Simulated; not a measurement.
# Anchor groups on (CH2)6 between Au (111), adatom

How much does the anchor group change the conductance?

How it was computed: unnamed code, plane waves with PAW datasets, PBE, no spin-orbit coupling. The bridge and the tips are relaxed, the rest of the electrodes held; T(E) comes from matching to semi-infinite leads, and G is the program's own average at 300 K. Faces are 3×3 cells of 47 to 74 metal atoms in all. The error column is the largest term of the program's estimate.

Results:

```
                    ends  G (G₀)  error term of G (%)  gap of the free, hydrogen-closed molecule (eV)
     methyl sulfide ends  4.6e-4                  337                                               -
           thiolate ends  0.0051                  283                                            4.60
direct metal-carbon ends   0.079                  273                                               -
```

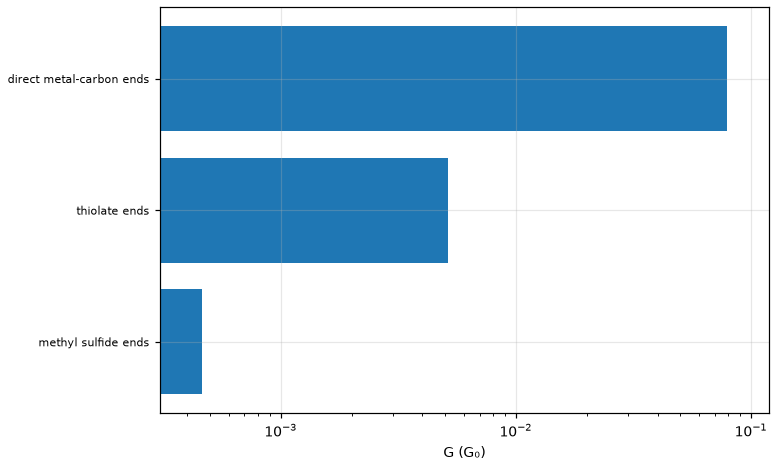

Conductance, on a logarithmic axis.

What this shows: The conductance runs from 4.6e-4 G₀ (methyl sulfide ends) to 0.079 G₀ (direct metal-carbon ends), 2.2 decades.

Caveats: One built geometry a row, whose anchor torsions and contact lengths can move G severalfold; rows with an error term over 50 % are rough, and junctions over 400 %, saturated chains with a gauche kink, phenylene ethynylenes twisted by over 30°, acetylide ends, chain electrodes and runs without the program's own G are left out. Semilocal functionals put frontier levels too near the Fermi level, so values are too high as a rule, most of all where a resonance reaches the Fermi level. No row is spin-polarised. Runs on some systems are kept out of this data set and are not in the table, so it may lack members of the series.

Measured cost of this study's runs, whether or not they are used above (PBE, cutoff 420 eV), on shared hosts:

| run | formula | atoms | k-mesh | hardware | wall time |
| --- | --- | --- | --- | --- | --- |
| SCF, transmission and DOS | H9Au37C4S | 102 | 4×4×1 | 1 × NVIDIA GB200 (shared by up to 2 runs) with 16 threads of Arm Neoverse V2 | 8.7 min |
| relaxation of atoms | H7C3S | 22 | 1×1×1 | 16 threads of AMD EPYC 7R43 (Zen 3) | 20 s |
| SCF, transmission and DOS | H12Au47C6S2 | 67 | 4×4×1 | 16 threads of AMD EPYC 7R43 (Zen 3) | 54 min |
| SCF, transmission and DOS | H6Au37C3 | 92 | 4×4×1 | 1 × NVIDIA GB200 (shared by up to 2 runs) with 16 threads of Arm Neoverse V2 | 7.5 min |

[Logs are printed without paths, hosts, clocks, repeated set-up lines and the standing remarks that a program may print on its own settings, such as how far it seeks lower states.]
